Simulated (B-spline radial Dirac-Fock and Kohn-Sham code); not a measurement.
Atomic Ra. Computed with a radial B-spline solver: Dirac partial waves in the static Dirac–Fock field with Furness–McCarthy exchange, no polarisation or absorption.

Predict the main features of the following plot. Integrated elastic and transport cross sections for electrons against energy.

The elastic and first transport cross sections are 55.2 and 25.2 bohr² at 50.9 eV, 8.62 and 0.808 bohr² at 3.27 keV and 0.926 and 0.00413 bohr² at 132 keV. Their ratio rises overall from 2.2 to 220 as the scattering turns forward. The model is rough under about 200 eV.

Here it is:

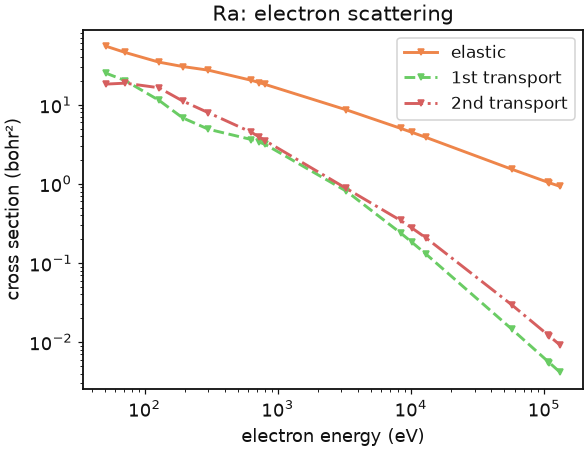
